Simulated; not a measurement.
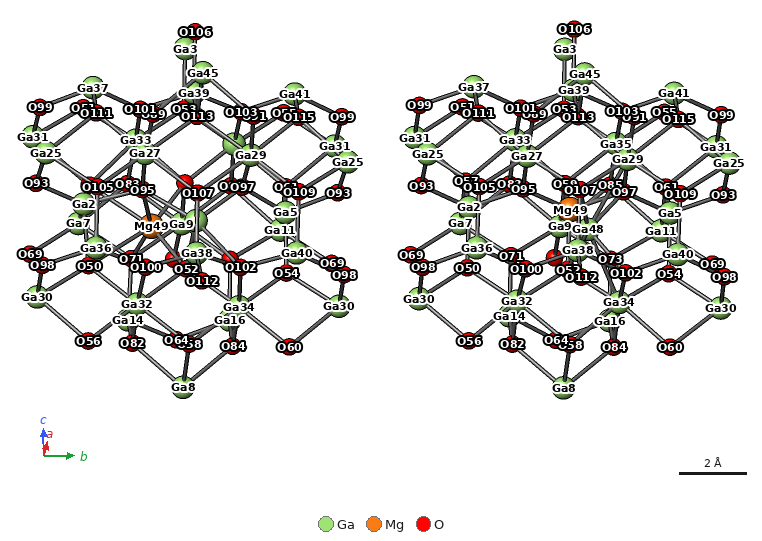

Two geometries of a defect cell of composition Ga48MgO72, drawn at one scale. One is the start of a relaxation, the other its converged end. Style: ball-and-stick. Shown: the atoms within 5.8 Å of the atom that moves most (axes of the cell of the calculation (origin shifted)), from a free direction.

All numbers below come from DFT, PBEsol, PAW, plane waves. (plane-wave cutoff 420 eV; k-point mesh 1 × 1 × 1; mesh shifted by (0.25, 0.25, 0.25); no spin polarisation; atoms relaxed in a fixed cell; force threshold 0.03 eV/Å; at most 80 steps)

Which one is relaxed?

Answer. The left one is the relaxed one. The Mg atom moves most: 1.51 Å roughly along [−2 −3 0]. By element the largest moves are Mg 1.51 Å, Ga 0.53 Å, O 0.22 Å. The cell stays as it was. Some distances before and after: Mg–O 1.847 → 3.399 Å, Mg–O 3.280 → 1.930 Å, Mg–O 3.559 → 2.303 Å, Mg–O 3.590 → 2.598 Å. New bonds form, among them: Ga–O (2.42 → 1.92 Å), Mg–O (3.28 → 1.93 Å), Mg–O (3.56 → 2.30 Å). Bonds break, among them: Mg–O (1.85 → 3.40 Å). Among the angles between lasting bonds that change: Ga–O–Mg 125.4° → 170.2°, Ga–O–Mg 120.5° → 162.4°, Ga–O–Mg 119.3° → 156.9°. Over 12 geometry steps the energy falls by 9.342 eV per cell of the calculation. Largest force component: 11 eV/Å at the start, 0.029 eV/Å at the end.

Run time: the PBEsol relaxation behind this (121 atoms in its input) took 16 s (wall time) on one NVIDIA GB200 GPU, with 8 threads of Arm Neoverse V2. Launch command: `dft run in.yaml --threads 8 --pin off --max-ram 118750MiB --runs-dir r --events-out ev --progress --plain --backend cuda --devices 0, --max-vram 170GiB`. The host was shared with other jobs. The program was a development build.
